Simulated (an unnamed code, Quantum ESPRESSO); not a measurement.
**LiSc (Pm-3m): what goes wrong in a phonon run**

Aim: a sound run on LiSc (Pm-3m), then inputs with one fault each.

Main program and level: Quantum ESPRESSO 7.5; DFT PBE, scalar-relativistic, plane waves, SSSP efficiency pseudopotentials.

The structure was built from a prototype and need not be the compound's stable phase.

**1. Starting point**

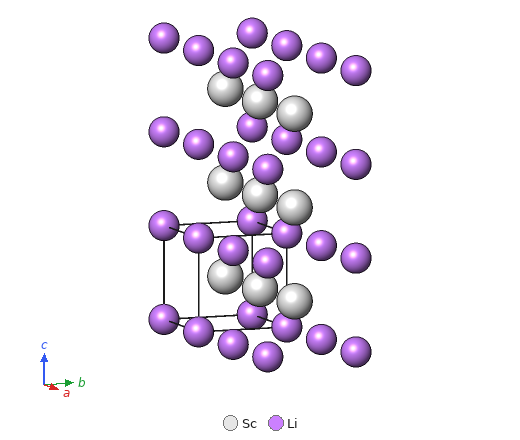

Start, viewed slightly off an axis; scandium white, lithium purple. 3×1×3 cells are drawn. Some periodic images of atoms are drawn too.

**2. Ground state**

The response is built on this ground state, so it is converged far tighter than an energy would need. Occupations are smeared.

scf.in reads:

```
&CONTROL
  calculation = 'scf'
  prefix      = 'x'
  outdir      = './tmp'
  pseudo_dir  = './pseudo'
  tprnfor     = .true.
  tstress     = .true.
/
&SYSTEM
  ibrav       = 1
  celldm(1)   = 6.58758139
  nat         = 2
  ntyp        = 2
  ecutwfc     = 60.0
  ecutrho     = 480.0
  occupations = 'smearing'
  smearing    = 'mv'
  degauss     = 0.02
/
&ELECTRONS
  conv_thr         = 1.0d-12
  mixing_beta      = 0.7
  electron_maxstep = 100
/
ATOMIC_SPECIES
 Sc     44.9559  Sc.upf
 Li      6.9400  Li.upf
ATOMIC_POSITIONS crystal
 Sc     0.500000000   0.500000000   0.500000000
 Li     0.000000000   0.000000000   0.000000000
K_POINTS automatic
 10 10 10 0 0 0
```

Launch:

```bash
OMP_NUM_THREADS=1 mpirun -n 4 pw.x -nk 4 -in scf.in > scf.out
```

The program printed:

```text
[banners, grids, parts of the stress and lines that vanish by symmetry left out]
Program PWSCF v.7.5
     bravais-lattice index     =            1
     lattice parameter (alat)  =       6.5876  a.u.
[...]
kinetic-energy cutoff     =      60.0000  Ry
     charge density cutoff     =     480.0000  Ry
     scf convergence threshold =      1.0E-12
[...]
Exchange-correlation=  SLA  PW   PBX  PBC
                           (   1   4   3   4   0   0   0)
[...]
48 Sym. Ops., with inversion, found
[...]
number of k points=    56  Marzari-Vanderbilt smearing, width (Ry)=  0.0200
[...]
End of self-consistent calculation
[...]
the Fermi energy is     6.0213 ev
!    total energy              =    -106.30702575 Ry
[...]
convergence has been achieved in  11 iterations
[...]
atom    1 type  1   force =     0.00000000    0.00000000    0.00000000
     atom    2 type  2   force =     0.00000000    0.00000000    0.00000000
     Total force =     0.000000     Total SCF correction =     0.000000
[...]
total   stress  (Ry/bohr**3)                   (kbar)     P=        0.08
[...]
XML data file, charge density, pseudopotentials, collected wavefunctions

   JOB DONE.
```

Elapsed: 8.9 s, on 4 MPI ranks of Arm Neoverse V1, shared host.

This step gave:

```
volume per atom   : 21.18 Å³
pressure          : 0.008 GPa
gap on the k-mesh : 0 eV
```

The cell stands at 0.008 GPa, close enough for phonons.

**3. Linear response at Γ**

At q = 0 one unit cell holds all displacements; symmetry groups them into irreducible representations that are solved one by one. With smeared occupations no response to a homogeneous field can be asked.

ph.in reads:

```
phonons
&INPUTPH
  prefix       = 'x'
  outdir       = './tmp'
  fildyn       = 'g.dyn'
  tr2_ph       = 1.0d-18
  alpha_mix(1) = 0.4
  nmix_ph      = 8
/
0.000000000 0.000000000 0.000000000
```

Launch:

```bash
OMP_NUM_THREADS=1 mpirun -n 4 ph.x -nk 4 -in ph.in > ph.out
```

The program printed:

```text
[banners, grids, parts of the stress and lines that vanish by symmetry left out]
[banner, memory and clock lines left out]
Program PHONON v.7.5

     ./tmp/x.save/

     IMPORTANT: XC functional enforced from input :
     Exchange-correlation= PBE
                           (   1   4   3   4   0   0   0)
     Any further DFT definition will be discarded
     Please, verify this is what you really want

     G-vector sticks info

     Reading collected, re-writing distributed wavefunctions in ./tmp/

     Number and degeneracy of irreps per q-point
       N         xq(1)         xq(2)         xq(3)   N irreps
       1   0.000000000   0.000000000   0.000000000       2
        3   3

     Calculation of q =    0.0000000   0.0000000   0.0000000

     phonons

     bravais-lattice index     =            1
     lattice parameter (alat)  =       6.5876  a.u.
     unit-cell volume          =     285.8762 (a.u.)^3
     number of atoms/cell      =            2
     number of atomic types    =            2
     kinetic-energy cut-off    =      60.0000  Ry
     charge density cut-off    =     480.0000  Ry
     convergence threshold     =      1.0E-18
     beta                      =       0.4000
     number of iterations used =            8
     Exchange-correlation= PBE
                           (   1   4   3   4   0   0   0)

     celldm(1)=    6.58758  celldm(2)=    0.00000  celldm(3)=    0.00000
     celldm(4)=    0.00000  celldm(5)=    0.00000  celldm(6)=    0.00000

     crystal axes: (cart. coord. in units of alat)
               a(1) = (  1.0000  0.0000  0.0000 )
               a(2) = (  0.0000  1.0000  0.0000 )
               a(3) = (  0.0000  0.0000  1.0000 )

     reciprocal axes: (cart. coord. in units 2 pi/alat)
               b(1) = (  1.0000  0.0000  0.0000 )
               b(2) = (  0.0000  1.0000  0.0000 )
               b(3) = (  0.0000  0.0000  1.0000 )

     Atoms inside the unit cell:

     Cartesian axes

     site n.  atom      mass           positions (alat units)
        1  Sc     44.9559   tau(    1) = (    0.50000    0.50000    0.50000  )
        2  Li      6.9400   tau(    2) = (    0.00000    0.00000    0.00000  )

     Computing dynamical matrix for
                    q = (   0.0000000   0.0000000   0.0000000 )

     49 Sym.Ops. (with q -> -q+G )

     G cutoff =  527.6349  (  50685 G-vectors)     FFT grid: ( 45, 45, 45)
     G cutoff =  263.8174  (  17845 G-vectors)  smooth grid: ( 36, 36, 36)

     number of k points=    56  Marzari-Vanderbilt smearing, width (Ry)=  0.0200
                       cart. coord. in units 2pi/alat
        k(    1) = (   0.0000000   0.0000000   0.0000000), wk =   0.0020000
        k(    2) = (   0.0000000   0.0000000   0.1000000), wk =   0.0120000
        k(    3) = (   0.0000000   0.0000000   0.2000000), wk =   0.0120000
        [... further k-points left out ...]

     PseudoPot. # 1 for Sc read from file:
     ./pseudo/Sc.upf
     Pseudo is Norm-conserving, Zval = 11.0
     Using radial grid of 1662 points,  6 beta functions with:
                l(1) =   0
                l(2) =   0
                l(3) =   1
                l(4) =   1
                l(5) =   2
                l(6) =   2

     PseudoPot. # 2 for Li read from file:
     ./pseudo/Li.upf
     Pseudo is Ultrasoft, Zval =  3.0
     Using radial grid of  751 points,  5 beta functions with:
                l(1) =   0
                l(2) =   0
                l(3) =   0
                l(4) =   1
                l(5) =   1
     Q(r) pseudized with 10 coefficients,  rinner =    1.150   1.150   1.150

     Mode symmetry, O_h (m-3m)  point group:

     Atomic displacements:
     There are    2 irreducible representations

     Representation     1      3 modes -  To be done

     Representation     2      3 modes -  To be done

     Alpha used in Ewald sum =   2.8000

     Representation #   1 modes #   1   2   3

     Self-consistent Calculation
      thresh= 1.000E-02 alpha_mix =  0.400 |ddv_scf|^2 =  7.483E-08
      thresh= 2.735E-05 alpha_mix =  0.400 |ddv_scf|^2 =  1.505E-08
      thresh= 1.227E-05 alpha_mix =  0.400 |ddv_scf|^2 =  9.923E-10
      thresh= 3.150E-06 alpha_mix =  0.400 |ddv_scf|^2 =  3.360E-11
      thresh= 5.797E-07 alpha_mix =  0.400 |ddv_scf|^2 =  5.238E-13
      thresh= 7.237E-08 alpha_mix =  0.400 |ddv_scf|^2 =  7.318E-14
      thresh= 2.705E-08 alpha_mix =  0.400 |ddv_scf|^2 =  4.613E-16
      thresh= 2.148E-09 alpha_mix =  0.400 |ddv_scf|^2 =  3.204E-18
      thresh= 1.790E-10 alpha_mix =  0.400 |ddv_scf|^2 =  2.186E-19

     End of self-consistent calculation

     Convergence has been achieved

     Representation #   2 modes #   4   5   6

     Self-consistent Calculation
      thresh= 1.000E-02 alpha_mix =  0.400 |ddv_scf|^2 =  1.396E-06
      thresh= 1.181E-04 alpha_mix =  0.400 |ddv_scf|^2 =  4.572E-08
      thresh= 2.138E-05 alpha_mix =  0.400 |ddv_scf|^2 =  7.740E-10
      thresh= 2.782E-06 alpha_mix =  0.400 |ddv_scf|^2 =  1.237E-11
      thresh= 3.517E-07 alpha_mix =  0.400 |ddv_scf|^2 =  1.582E-12
      thresh= 1.258E-07 alpha_mix =  0.400 |ddv_scf|^2 =  6.613E-14
      thresh= 2.571E-08 alpha_mix =  0.400 |ddv_scf|^2 =  4.567E-16
      thresh= 2.137E-09 alpha_mix =  0.400 |ddv_scf|^2 =  5.677E-17
      thresh= 7.535E-10 alpha_mix =  0.400 |ddv_scf|^2 =  2.049E-19

     End of self-consistent calculation

     Convergence has been achieved

     Number of q in the star =    1
     List of q in the star:
          1   0.000000000   0.000000000   0.000000000

     Diagonalizing the dynamical matrix

     q = (    0.000000000   0.000000000   0.000000000 )

 **************************************************************************
     freq (    1) =      -0.160531 [THz] =      -5.354742 [cm-1]
     freq (    2) =      -0.160531 [THz] =      -5.354742 [cm-1]
     freq (    3) =      -0.160531 [THz] =      -5.354742 [cm-1]
     freq (    4) =      10.730094 [THz] =     357.917400 [cm-1]
     freq (    5) =      10.730094 [THz] =     357.917400 [cm-1]
     freq (    6) =      10.730094 [THz] =     357.917400 [cm-1]
 **************************************************************************

     Mode symmetry, O_h (m-3m)  point group:

     freq (   1-   3) =         -5.4  [cm-1]   --> T_1u G_15  G_4- I
     freq (   4-   6) =        357.9  [cm-1]   --> T_1u G_15  G_4- I
```

Wall time 1.9 min (4 MPI ranks); 7.4 min of CPU time.

Read from the output:

- largest acoustic frequency at the zone centre before the sum rule: -5.35 cm⁻¹
- highest optical zone-centre mode (no LO-TO term): 357.9 cm⁻¹
- lowest optical zone-centre mode: 357.9 cm⁻¹

The acoustic modes at Γ come out as far as 5.3 cm⁻¹ from zero, where they should vanish, a small numerical error.

**4. Ground state: a misspelt card**

A fault is put into the input on purpose.

Edit scf.in of step 2 so:

```diff
@@ -20,5 +20,5 @@
 &ELECTRONS
-  conv_thr         = 1.0d-12
+  conv_thr         = 1.0d-10
   mixing_beta      = 0.7
-  electron_maxstep = 100
+  electron_maxstep = 60
 /
@@ -27,3 +27,3 @@
  Li      6.9400  Li.upf
-ATOMIC_POSITIONS crystal
+ATOMIC_POSITION crystal
  Sc     0.500000000   0.500000000   0.500000000
```

Launch:

```bash
OMP_NUM_THREADS=1 mpirun -n 4 pw.x -nk 4 -in scf.in > scf.out
```

The program printed:

```text
[banner, memory and clock lines left out]
Program PWSCF v.7.5

Warning: card ATOMIC_POSITION CRYSTAL ignored
Warning: card  SC     0.500000000   0.500000000   0.500000000 ignored
Warning: card  LI     0.000000000   0.000000000   0.000000000 ignored

 %%%%%%%%%%%%%%%%%%%%%%%%%%%%%%%%%%%%%%%%%%%%%%%%%%%%%%%%%%%%%%%%%%%%%%%%%%%%%%
     Error in routine pos_iosys (1):
     atomic position info missing
 %%%%%%%%%%%%%%%%%%%%%%%%%%%%%%%%%%%%%%%%%%%%%%%%%%%%%%%%%%%%%%%%%%%%%%%%%%%%%%

     stopping ...
[abort message of the MPI launcher left out]
[abort message of the MPI launcher left out]
```

Wall time 0.57 s (4 MPI ranks).

The program refused the input: “Error in routine pos_iosys (1): atomic position info missing”.

The fault: a misspelt card.

Card names are matched letter by letter.

**5. Ground state: one k-point**

Edit scf.in of step 4 so:

```diff
@@ -27,3 +27,3 @@
  Li      6.9400  Li.upf
-ATOMIC_POSITION crystal
+ATOMIC_POSITIONS crystal
  Sc     0.500000000   0.500000000   0.500000000
@@ -31,2 +31,2 @@
 K_POINTS automatic
- 10 10 10 0 0 0
+ 1 1 1 0 0 0
```

Launch:

```bash
OMP_NUM_THREADS=1 mpirun -n 4 pw.x -nk 1 -in scf.in > scf.out
```

The program printed:

```text
[banners, grids, parts of the stress and lines that vanish by symmetry left out]
[banner, memory and clock lines left out]
Program PWSCF v.7.5

[...]
kinetic-energy cutoff     =      60.0000  Ry
     charge density cutoff     =     480.0000  Ry
     scf convergence threshold =      1.0E-10
[...]
Exchange-correlation=  SLA  PW   PBX  PBC
                           (   1   4   3   4   0   0   0)
[...]
48 Sym. Ops., with inversion, found
[...]
number of k points=     1  Marzari-Vanderbilt smearing, width (Ry)=  0.0200
[...]
End of self-consistent calculation
[...]
the Fermi energy is     7.0504 ev
!    total energy              =    -106.56019602 Ry
[...]
convergence has been achieved in  11 iterations
[...]
atom    1 type  1   force =     0.00000000    0.00000000    0.00000000
     atom    2 type  2   force =     0.00000000    0.00000000    0.00000000
     Total force =     0.000000     Total SCF correction =     0.000000
[...]
total   stress  (Ry/bohr**3)                   (kbar)     P=      -54.50
[...]
XML data file, charge density, pseudopotentials, collected wavefunctions
```

It took 1.3 s on 4 MPI ranks.

The program raised no error, yet the settings are not those of a careful run.

The fault: one k-point; the pressure is -5.45 GPa against 0.008 GPa in the sound run.

One point can't stand for the zone of a small cell; the mesh has to be converged.

[end of part 1 of 2]

[Host names and launcher messages were left out of these logs when they were recorded.]

[Logs are printed without paths, hosts, clocks, repeated set-up lines and the standing remarks that a program may print on its own settings, such as how far it seeks lower states.]

[Hosts, paths, dates, database ids (printed as entryN), source tags and the programs' standing remarks are cut or masked in the printed files.]
